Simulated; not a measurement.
# Fe2W: a trial structure relaxed, part 2 of 3

Aim: relax Fe2W from this start, AlB2 type (P6/mmm, No. 191), and see where it ends.

DFT PBE, scalar-relativistic, plane waves, PAW.

## Step 3: Coarse relaxation

Input file input.yaml:

```yaml
crystal:
  lattice:
    - [3.3782620661, 0.0, 0.0]
    - [-1.6891310331, 2.9256607699, 0.0]
    - [0.0, 0.0, 3.6476251545]
  atoms:
    - { symbol: Fe, position: [0.3333333333, 0.6666666667, 0.5] }
    - { symbol: Fe, position: [0.6666666667, 0.3333333333, 0.5] }
    - { symbol: W, position: [0.0, 0.0, 0.0] }
basis:
  ecutwfc: 420
kpoints:
  mp_grid: { grid: [6, 6, 6] }
hamiltonian:
  xc: pbe
scf:
  occupations: { method: gaussian, width: 0.1 }
  lower_state_search: "off"
output:
  forces: true
  stress: true
  eigenvalues: true
relax:
  adjacent_minimum: "off"
  f_tol: 0.04
  max_steps: 70
  cell: { stress_tol: 0.4 }
```

On the command line:

```
$ dft run input.yaml --threads 1 --pin off --max-ram 2560MiB --backend cpu --events-out ev --progress --plain --runs-dir out
```

Log:

```text
Warning: RAYON_NUM_THREADS=1 ignored (pool sized by the plan → 1); use --threads N
Engine: dft, aarch64-unknown-linux-gnu
Pseudopotentials: kind: paw
Pseudopotential: Fe, paw, valence charge 16, recommended cutoff 420 eV (normal), Fe.paw
Pseudopotential: W, paw, valence charge 14, recommended cutoff 420 eV (normal), W.paw
Functional definition: PBE
  parameter kappa = 0.804
  parameter beta = 0.06672455060314922
  exchange = pbe_x(kappa = kappa, mu = beta*pi^2/3)
  correlation = pbe_c(beta = beta)
Crystal: 3 atoms, lattice volume = 36.052 Å³
Basis set: ecut = 420 eV, 721 PW (Γ), exchange–correlation on 48×48×50 points (8 copies of the dense FFT grid, shifted against one another)
Bands: 28, of which v1, the nominal top of the filled ones, is band 23 counted from 1 (22 counted from 0)
Symmetry: 24 space group operations
Space group: P6/mmm (ITA 191), of the structure as read, at distance tolerance 3.3e-5 Å
k-points: 28 of 216
Non-local potential: Fe, projectors of the file, l = 0: 3, l = 1: 2, l = 2: 3, l = 3: 1
Non-local potential: W, projectors of the file, l = 0: 3, l = 1: 2, l = 2: 2, l = 3: 1
PAW form: soft (Blöchl's): semilocal exchange-correlation on the pseudo side does not see the compensation charge
PAW one-centre angular grid: Fe, 590 points (default); XC on 64 Gauss nodes
PAW one-centre angular grid: W, 590 points (default); XC on 64 Gauss nodes
Initial density: superposition of atomic densities (neutral atoms: chi_scale 0, normalization atom), corrected by the library's trained network
Initial wavefunctions: pseudopotential atomic-orbital guess
Functional: x = pbe(κ = 0.804, μ = 0.2195149727645171), c = pbe(β = 0.06672455060314922)
SCF iter   1: F=—  HF=-19342.900772 eV  |F-HF|=—  |Δ(HF+E_count)|=         —  Δρ=2.10e-2  dr2=2.43e-1  ethr=1.77e-3  ⟨swp⟩=4.8  Hψ=2710  notcnv=0
preconditioner: auto → Kerker (q_TF=auto, 2.841 Å⁻¹)  [metal: Δε(μ)=0.052 eV  Ē_g=4.635 eV  σ=0.100 eV  W_gap=0.28  n_scr=20 (ndim 8)  ℏωp=29.0 eV  f_vac=0.000  D(μ)=2.99/eV (n_scr^D=28)]
SCF iter   2: F=—  HF=-19342.885081 eV  |F-HF|=—  |Δ(HF+E_count)|=   1.57e-2  Δρ=9.99e-3  dr2=6.93e-2  ethr=5.28e-4  ⟨swp⟩=1.0  Hψ=1008  notcnv=0
SCF iter   3: F=—  HF=-19342.878152 eV  |F-HF|=—  |Δ(HF+E_count)|=   6.93e-3  Δρ=1.49e-3  dr2=1.77e-3  ethr=1.51e-4  ⟨swp⟩=2.0  Hψ=938  notcnv=0
SCF iter   4: F=—  HF=-19342.877948 eV  |F-HF|=—  |Δ(HF+E_count)|=   2.03e-4  Δρ=9.62e-4  dr2=2.94e-4  ethr=3.85e-6  ⟨swp⟩=2.0  Hψ=1039  notcnv=0
SCF iter   5: F=—  HF=-19342.877900 eV  |F-HF|=—  |Δ(HF+E_count)|=   4.81e-5  Δρ=3.00e-4  dr2=3.42e-5  ethr=6.40e-7  ⟨swp⟩=2.1  Hψ=1030  notcnv=0
SCF iter   6: F=—  HF=-19342.877862 eV  |F-HF|=—  |Δ(HF+E_count)|=   3.79e-5  Δρ=1.01e-4  dr2=5.20e-6  ethr=7.43e-8  ⟨swp⟩=1.3  Hψ=791  notcnv=0  defer=3
SCF iter   7: F=—  HF=-19342.877861 eV  |F-HF|=—  |Δ(HF+E_count)|=   1.30e-6  Δρ=3.81e-5  dr2=6.34e-7  ethr=1.13e-8  ⟨swp⟩=2.0  Hψ=1056  notcnv=0  defer=3
SCF iter   8: F=-19342.877861 eV  HF=-19342.877861 eV  |F-HF|=4.82e-8  |Δ(HF+E_count)|=   3.71e-8  Δρ=1.30e-5  dr2=6.15e-8  ethr=2.17e-10  ⟨swp⟩=5.1  Hψ=2822  notcnv=0
SCF 1 converged in 8 iterations: F = -19342.877861 eV  dr2 = 6.15e-8
relax step   1: F+E_penalty+E_count = -19342.87786080 eV  Δ(F+E_penalty+E_count) = +0.000e0 eV  max|allowed force component| = 2.097e-16 eV/Å  Δτ_max = 0.0000 Å  P = +36.965 GPa  Ω = 36.052 Å³  (8 SCF iters, dr2 threshold 1.00e-7 eV, accepted)
Crystal: 3 atoms, lattice volume = 39.061 Å³
Basis set: ecut = 420 eV, 761 PW (Γ), exchange–correlation on 48×48×50 points (8 copies of the dense FFT grid, shifted against one another)
Initial density: handed on by an earlier stage of this run
Initial wavefunctions: those handed on with the density
iter 1 solved again at ethr=1.43e-3 eV; its pass at ethr=3.10e-3 eV (dr2=6.56e-1 eV) is discarded
SCF iter   1: F=—  HF=-19343.715297 eV  |F-HF|=—  |Δ(HF+E_count)|=         —  Δρ=3.22e-2  dr2=6.59e-1  ethr=1.43e-3  ⟨swp⟩=1.0  Hψ=4285  notcnv=0
preconditioner: auto → Kerker (q_TF=auto, 2.804 Å⁻¹)  [metal: Δε(μ)=0.026 eV  Ē_g=4.089 eV  σ=0.100 eV  W_gap=0.14  n_scr=20 (ndim 8)  ℏωp=27.9 eV  f_vac=0.000  D(μ)=3.42/eV (n_scr^D=40)]
SCF iter   2: F=—  HF=-19343.682893 eV  |F-HF|=—  |Δ(HF+E_count)|=   3.24e-2  Δρ=1.46e-2  dr2=1.64e-1  ethr=1.43e-3  ⟨swp⟩=2.0  Hψ=906  notcnv=0
SCF iter   3: F=—  HF=-19343.669357 eV  |F-HF|=—  |Δ(HF+E_count)|=   1.35e-2  Δρ=4.70e-3  dr2=1.31e-2  ethr=3.57e-4  ⟨swp⟩=1.2  Hψ=790  notcnv=0
SCF iter   4: F=—  HF=-19343.668316 eV  |F-HF|=—  |Δ(HF+E_count)|=   1.04e-3  Δρ=8.89e-4  dr2=2.33e-4  ethr=2.85e-5  ⟨swp⟩=1.5  Hψ=867  notcnv=0
SCF iter   5: F=—  HF=-19343.668238 eV  |F-HF|=—  |Δ(HF+E_count)|=   7.85e-5  Δρ=1.71e-4  dr2=1.85e-5  ethr=5.07e-7  ⟨swp⟩=2.0  Hψ=1300  notcnv=0
SCF iter   6: F=—  HF=-19343.668230 eV  |F-HF|=—  |Δ(HF+E_count)|=   7.63e-6  Δρ=5.40e-5  dr2=1.69e-6  ethr=4.02e-8  ⟨swp⟩=2.0  Hψ=1143  notcnv=0
SCF iter   7: F=-19343.668230 eV  HF=-19343.668230 eV  |F-HF|=1.59e-7  |Δ(HF+E_count)|=   2.77e-7  Δρ=2.50e-5  dr2=2.62e-7  ethr=6.52e-10  ⟨swp⟩=6.7  Hψ=3779  notcnv=0
SCF 2 converged in 7 iterations: F = -19343.668230 eV  dr2 = 2.62e-7
relax step   2: F+E_penalty+E_count = -19343.66822979 eV  Δ(F+E_penalty+E_count) = -7.904e-1 eV  max|allowed force component| = 6.168e-17 eV/Å  Δτ_max = 0.0000 Å  P = +5.190 GPa  Ω = 39.061 Å³  energy of the carried Pulay correction = -4.903e-3 eV  (7 SCF iters, dr2 threshold 3.00e-7 eV, accepted)
Crystal: 3 atoms, lattice volume = 39.087 Å³
Basis set: ecut = 420 eV, 743 PW (Γ), exchange–correlation on 48×48×50 points (8 copies of the dense FFT grid, shifted against one another)
iter 1 solved again at ethr=2.50e-4 eV; its pass at ethr=3.10e-3 eV (dr2=1.15e-1 eV) is discarded
SCF iter   1: F=—  HF=-19344.057354 eV  |F-HF|=—  |Δ(HF+E_count)|=         —  Δρ=1.62e-2  dr2=1.15e-1  ethr=2.50e-4  ⟨swp⟩=1.3  Hψ=4651  notcnv=0
preconditioner: auto → Kerker (q_TF=auto, 2.803 Å⁻¹)  [metal: Δε(μ)=0.033 eV  Ē_g=4.045 eV  σ=0.100 eV  W_gap=0.18  n_scr=20 (ndim 8)  ℏωp=27.9 eV  f_vac=0.000  D(μ)=3.57/eV (n_scr^D=46)]
SCF iter   2: F=—  HF=-19344.051156 eV  |F-HF|=—  |Δ(HF+E_count)|=   6.20e-3  Δρ=7.07e-3  dr2=2.41e-2  ethr=2.50e-4  ⟨swp⟩=2.0  Hψ=859  notcnv=0
SCF iter   3: F=—  HF=-19344.049485 eV  |F-HF|=—  |Δ(HF+E_count)|=   1.67e-3  Δρ=1.89e-3  dr2=1.70e-3  ethr=5.25e-5  ⟨swp⟩=1.3  Hψ=795  notcnv=0
SCF iter   4: F=—  HF=-19344.049372 eV  |F-HF|=—  |Δ(HF+E_count)|=   1.14e-4  Δρ=6.14e-4  dr2=9.70e-5  ethr=3.70e-6  ⟨swp⟩=2.1  Hψ=1284  notcnv=0
SCF iter   5: F=—  HF=-19344.049359 eV  |F-HF|=—  |Δ(HF+E_count)|=   1.25e-5  Δρ=1.44e-4  dr2=1.23e-5  ethr=2.11e-7  ⟨swp⟩=2.1  Hψ=1120  notcnv=0
SCF iter   6: F=—  HF=-19344.049358 eV  |F-HF|=—  |Δ(HF+E_count)|=   9.06e-7  Δρ=5.22e-5  dr2=1.51e-6  ethr=2.67e-8  ⟨swp⟩=1.8  Hψ=974  notcnv=0
SCF iter   7: F=-19344.049358 eV  HF=-19344.049358 eV  |F-HF|=9.28e-8  |Δ(HF+E_count)|=   1.36e-7  Δρ=1.74e-5  dr2=1.25e-7  ethr=6.52e-10  ⟨swp⟩=6.7  Hψ=3816  notcnv=0
SCF 3 converged in 7 iterations: F = -19344.049358 eV  dr2 = 1.25e-7
relax step   3: F+E_penalty+E_count = -19344.04935799 eV  Δ(F+E_penalty+E_count) = -3.811e-1 eV  max|allowed force component| = 7.401e-17 eV/Å  Δτ_max = 0.0000 Å  P = +0.071 GPa  Ω = 39.087 Å³  energy of the carried Pulay correction = -6.118e-3 eV  (7 SCF iters, dr2 threshold 3.00e-7 eV, accepted)
[... from here on, the SCF cycles and remarks between the steps are left out ...]
relax step   4: F+E_penalty+E_count = -19344.34151891 eV  Δ(F+E_penalty+E_count) = -2.922e-1 eV  max|allowed force component| = 1.542e-16 eV/Å  Δτ_max = 0.0000 Å  P = +0.063 GPa  Ω = 38.445 Å³  energy of the carried Pulay correction = -6.333e-3 eV  (6 SCF iters, dr2 threshold 3.00e-7 eV, accepted)
relax step   5: F+E_penalty+E_count = -19344.56538752 eV  Δ(F+E_penalty+E_count) = -2.239e-1 eV  max|allowed force component| = 8.018e-17 eV/Å  Δτ_max = 0.0000 Å  P = +1.454 GPa  Ω = 37.634 Å³  energy of the carried Pulay correction = -6.292e-3 eV  (8 SCF iters, dr2 threshold 3.00e-7 eV, accepted)
relax step   6: F+E_penalty+E_count = -19344.74238418 eV  Δ(F+E_penalty+E_count) = -1.770e-1 eV  max|allowed force component| = 1.665e-16 eV/Å  Δτ_max = 0.0000 Å  P = +2.362 GPa  Ω = 36.882 Å³  energy of the carried Pulay correction = -6.322e-3 eV  (7 SCF iters, dr2 threshold 3.00e-7 eV, accepted)
relax step   7: F+E_penalty+E_count = -19344.86577874 eV  Δ(F+E_penalty+E_count) = -1.234e-1 eV  max|allowed force component| = 5.243e-17 eV/Å  Δτ_max = 0.0000 Å  P = +3.215 GPa  Ω = 36.146 Å³  energy of the carried Pulay correction = -6.373e-3 eV  (7 SCF iters, dr2 threshold 3.00e-7 eV, accepted)
relax step   8: F+E_penalty+E_count = -19344.86822422 eV  Δ(F+E_penalty+E_count) = -2.445e-3 eV  max|allowed force component| = 8.018e-17 eV/Å  Δτ_max = 0.0000 Å  P = -0.614 GPa  Ω = 36.581 Å³  energy of the carried Pulay correction = -6.919e-3 eV  (6 SCF iters, dr2 threshold 3.00e-7 eV, accepted)
relax step   9: F+E_penalty+E_count = -19344.86866210 eV  Δ(F+E_penalty+E_count) = -4.379e-4 eV  max|allowed force component| = 2.035e-16 eV/Å  Δτ_max = 0.0000 Å  P = -0.177 GPa  Ω = 36.501 Å³  energy of the carried Pulay correction = -6.870e-3 eV  (6 SCF iters, dr2 threshold 3.00e-7 eV, accepted)
relax step  10: F+E_penalty+E_count = -19345.02741687 eV  Δ(F+E_penalty+E_count) = -1.588e-1 eV  max|allowed force component| = 1.480e-16 eV/Å  Δτ_max = 0.0000 Å  P = +5.828 GPa  Ω = 36.501 Å³  stress off target by 8.55e0 GPa  SCF on the basis re-selected at this cell (its energy is not comparable with the rows above)  (7 SCF iters)
relax step  11: F+E_penalty+E_count = -19345.05604880 eV  Δ(F+E_penalty+E_count) = -2.863e-2 eV  max|allowed force component| = 6.785e-17 eV/Å  Δτ_max = 0.0000 Å  P = +0.991 GPa  Ω = 37.072 Å³  energy of the carried Pulay correction = -3.813e-4 eV  (6 SCF iters, dr2 threshold 3.00e-7 eV, accepted)
relax step  12: F+E_penalty+E_count = -19345.06037823 eV  Δ(F+E_penalty+E_count) = -4.329e-3 eV  max|allowed force component| = 1.357e-16 eV/Å  Δτ_max = 0.0000 Å  P = +0.219 GPa  Ω = 37.165 Å³  energy of the carried Pulay correction = -4.668e-4 eV  (6 SCF iters, dr2 threshold 3.00e-7 eV, accepted)
Basis set: ecut = 420 eV, 705 PW (Γ), exchange–correlation on 54×54×36 points (8 copies of the dense FFT grid, shifted against one another)
iter 1 solved again at ethr=4.82e-8 eV; its pass at ethr=3.10e-3 eV (dr2=2.22e-5 eV) is discarded
SCF iter   1: F=—  HF=-19345.060371 eV  |F-HF|=—  |Δ(HF+E_count)|=         —  Δρ=9.72e-4  dr2=7.62e-6  ethr=4.82e-8  ⟨swp⟩=3.0  Hψ=5009  notcnv=0
preconditioner: auto → none  [metal: Δε(μ)=0.015 eV  Ē_g=4.035 eV  σ=0.100 eV  W_gap=0.08  n_scr=8 (ndim 8)  ℏωp=28.6 eV  f_vac=0.000  D(μ)=5.83/eV (n_scr^D=82)]
SCF iter   2: F=—  HF=-19345.060739 eV  |F-HF|=—  |Δ(HF+E_count)|=   3.68e-4  Δρ=4.87e-4  dr2=2.00e-6  ethr=1.66e-8  ⟨swp⟩=1.0  Hψ=784  notcnv=0
SCF iter   3: F=—  HF=-19345.060870 eV  |F-HF|=—  |Δ(HF+E_count)|=   1.30e-4  Δρ=2.06e-5  dr2=9.70e-8  ethr=4.35e-9  ⟨swp⟩=1.0  Hψ=784  notcnv=0
iter 4 did not close the SCF: its close was put off for the readings that it lacked (scf_convergence_deferred on its scf_iter line)
SCF iter   4: F=-19345.060870 eV  HF=-19345.060870 eV  |F-HF|=2.18e-10  |Δ(HF+E_count)|=   1.48e-8  Δρ=1.68e-6  dr2=5.86e-10  ethr=2.11e-10  ⟨swp⟩=2.0  Hψ=1081  notcnv=0
iter 5 did not close the SCF: its close was put off for the readings that it lacked (scf_convergence_deferred on its scf_iter line)
SCF iter   5: F=-19345.060870 eV  HF=-19345.060870 eV  |F-HF|=2.18e-11  |Δ(HF+E_count)|=  1.06e-10  Δρ=6.75e-7  dr2=7.73e-11  ethr=1.27e-12  ⟨swp⟩=2.3  Hψ=1196  notcnv=0
SCF iter   6: F=-19345.060870 eV  HF=-19345.060870 eV  |F-HF|=3.64e-12  |Δ(HF+E_count)|=  3.27e-11  Δρ=7.43e-8  dr2=7.42e-13  ethr=1.00e-12  ⟨swp⟩=2.1  Hψ=2337  notcnv=0
SCF 13 converged in 6 iterations: F = -19345.060870 eV  dr2 = 7.42e-13
relax step  13: F+E_penalty+E_count = -19345.06086970 eV  Δ(F+E_penalty+E_count) = -4.915e-4 eV  max|allowed force component| = 1.912e-16 eV/Å  Δτ_max = 0.0000 Å  P = +0.211 GPa  Ω = 37.165 Å³  stress off target by 3.76e-1 GPa  SCF on the basis re-selected at this cell (its energy is not comparable with the rows above)  (6 SCF iters)
basis re-selected at this cell: Δ(F+E_penalty+E_count) = -4.915e-4 eV, ΔP = -0.007 GPa vs the last step (what re-selecting the basis moved, of the pressure what is left beyond the Pulay correction that the steps carried, after the strain that the cell walked since its last selection, with what the two solves' SCF thresholds leave and, on support functions, any second-order correction that the steps lacked; it is no measure of the basis error at this ecutwfc). The dense FFT grid was sized anew with the basis: this SCF ran on 27×27×18 points, the steps before it on 27×27×20, so part of this shift can come from that change (see relax.cell in the input reference). This SCF's stress stands 3.76e-1 GPa from its target on what of the cell is left free (relax.cell.stress_tol is 4.00e-1 GPa) and its largest allowed force component is 1.91e-16 eV/Å (relax.f_tol is 4.00e-2 eV/Å): within both
SCF converged after 6 iterations
Free energy (F): -19345.060870 eV
Harris-Foulkes:  -19345.060870 eV  (|F-HF|=3.64e-12)
Internal energy: -19345.031731 eV  (E = F + TS)
E sigma→0 (E₀):  -19345.046300 eV
Entropy (-TS):   -0.029139 eV (-9.713 meV/atom)
Fermi energy:    20.887547 eV
--- Per-component energies (eV) ---
  E_band       = -453.431600
  E_kinetic    = 1159.503235
  E_local      = -4851.951873  (includes V_loc(G=0)·N_el)
  E_nonlocal   = 427.770148
  E_hartree    = 2036.219246
  E_xc         = -505.338018
  E_vxc        = -545.995154  (∫ρ·V_xc dr)
  E_paw        = -11289.799905  (= ΣΔE_a)
  E_vpaw       = -715.198218  (= ΣTr[D̂ρ^β])
  E_aug_tail   = 0.001745  (compensation charges beyond the density's cutoff)
  E_ewald      = -6321.436308
  E_smearing   = -0.029139  (= −TS)
  E_closure    = 0.000000  (closes the sum)
  Σ components = -19345.060870   (vs F -19345.060870, Δ=0.00e0)
--- Forces (eV/Å), atoms counted from 1 ---
  atom   1  Fe    -0.00000000     0.00000000     0.00000000
  atom   2  Fe    -0.00000000    -0.00000000     0.00000000
  atom   3  W     -0.00000000     0.00000000     0.00000000
  max |Σ_I F_I| component: 2.78e-17 eV/Å
--- Stress (GPa, compression-positive) ---
        0.375890      -0.000000       0.000000
       -0.000000       0.375890       0.000000
        0.000000       0.000000      -0.117318
  P = ⅓ Tr σ = 0.2115 GPa (2.115 kbar)
--- Band table (eV; the first three rows and the last of 28) ---
  k-point 0: bands = ["-66.1318", "-66.0237", "-52.7576", "-32.3948", "-32.3948", "-32.0523", "-32.0523", "-31.9729", "-31.8940", "-17.0224", "-17.0224", "-16.4893", "11.9501", "16.1915", "18.0822", "18.0822", "18.6978", "18.6978", "19.2508", "19.9062", "19.9062", "20.0023", "20.1613", "20.1613", "20.4957", "20.4957", "24.5305", "24.5305"]
  k-point 1: bands = ["-66.1286", "-66.0209", "-52.7374", "-32.3911", "-32.3911", "-32.0494", "-32.0494", "-32.0055", "-31.9231", "-16.9916", "-16.9916", "-16.7841", "12.7353", "16.8976", "17.6246", "17.6246", "18.0496", "18.0496", "19.5042", "19.5042", "19.8158", "20.4372", "20.4372", "20.7224", "21.3787", "21.3787", "23.8885", "23.8885"]
  k-point 2: bands = ["-66.1223", "-66.0153", "-52.6968", "-32.3836", "-32.3836", "-32.0703", "-32.0434", "-32.0434", "-31.9812", "-17.3429", "-16.9293", "-16.9293", "14.6732", "16.8925", "16.8925", "16.9571", "16.9571", "17.7128", "19.4617", "19.4617", "20.2576", "20.2576", "21.1308", "22.8036", "23.0636", "23.0636", "23.2890", "23.2890"]
  k-point 27: bands = ["-66.0658", "-66.0658", "-52.6757", "-32.4259", "-32.2116", "-32.2116", "-32.0580", "-32.0580", "-31.9966", "-17.5961", "-16.9082", "-16.9082", "16.4818", "16.5661", "16.5661", "17.8563", "18.3928", "18.3928", "19.0871", "19.0871", "20.3887", "20.3887", "20.6644", "21.7258", "22.0439", "22.0439", "23.3014", "24.8606"]
--- Relaxed structure (11 steps of the walk, 11 accepted, 2 SCFs on fresh bases) ---
  F+E_penalty+E_count = -19345.06086970 eV   max|allowed force component| = 1.912e-16 eV/Å   (the final SCF, on the basis selected at the relaxed cell)
  cell:  # Å, volume = 37.1653 Å³
    - [4.0078757331195165, 3.424757503000201e-11, 0.0]
    - [-2.003937866589418, 3.4709222000755586, 0.0]
    - [0.0, 0.0, 2.6716440434438313]
  atoms:
    - { symbol: Fe, position: [0.3333333333333335, 0.6666666666666667, 0.49999999999999994] }
    - { symbol: Fe, position: [0.6666666666666667, 0.3333333333333333, 0.49999999999999994] }
    - { symbol: W, position: [9.134750375091562e-35, -1.1977200411644518e-34, 0.0] }
```

Wall time 21 s (1 thread of Arm Neoverse V2, shared host); peak memory 0.33 GiB.

Step by step:

| step | energy from step 1 (eV/cell) | largest force component (eV/Å) | pressure (GPa) | volume (Å³) |
| --- | --- | --- | --- | --- |
| 1 | 0.0000 | 0.0000 | 36.96 | 36.05 |
| 2 | -0.7904 | 0.0000 | 5.19 | 39.06 |
| 3 | -1.1715 | 0.0000 | 0.07 | 39.09 |
| 4 | -1.4637 | 0.0000 | 0.06 | 38.45 |
| 5 | -1.6875 | 0.0000 | 1.45 | 37.63 |
| 6 | -1.8645 | 0.0000 | 2.36 | 36.88 |
| 7 | -1.9879 | 0.0000 | 3.22 | 36.15 |
| 8 | -1.9904 | 0.0000 | -0.61 | 36.58 |
| 9 | -1.9908 | 0.0000 | -0.18 | 36.50 |
| 10 | -2.1496 | 0.0000 | 5.83 | 36.50 |
| 11 | -2.1782 | 0.0000 | 0.99 | 37.07 |
| 12 | -2.1825 | 0.0000 | 0.22 | 37.17 |
| 13 | -2.1830 | 0.0000 | 0.21 | 37.17 |

Step 1 is the start. Steps 10, 13 each repeat the geometry before them on a plane-wave basis chosen anew, so the energy can jump there without any move.

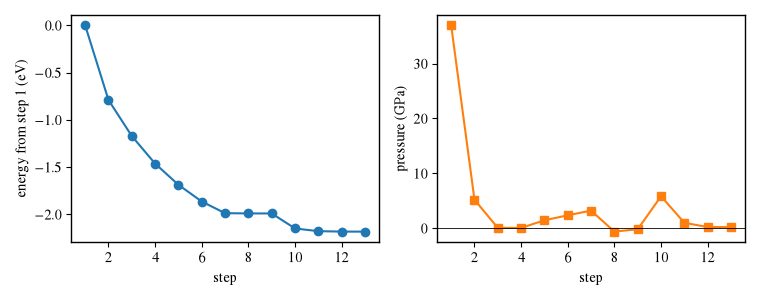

Energy and pressure along the relaxation.

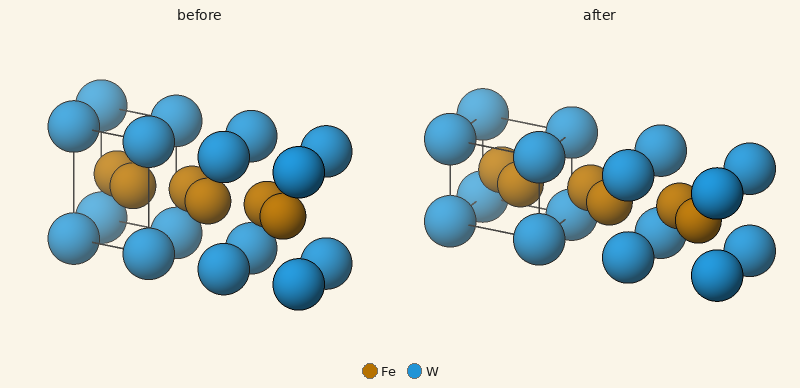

The structure before (left) and after (right) the relaxation, drawn at the same scale.

|  | before | after | change |
| --- | --- | --- | --- |
| a (Å) | 3.378 | 4.008 | +18.6 % |
| b (Å) | 3.378 | 4.008 | +18.6 % |
| c (Å) | 3.648 | 2.672 | -26.8 % |
| volume (Å³/atom) | 12.02 | 12.39 | +3.1 % |
| shortest distance (Å) | 1.950 | 2.314 | +18.6 % |
| space group (0.01 Å) | P6/mmm | P6/mmm | same |

The run keeps the 24 symmetry operations of the start, so it could not have lowered the symmetry.

[end of part 2 of 3]
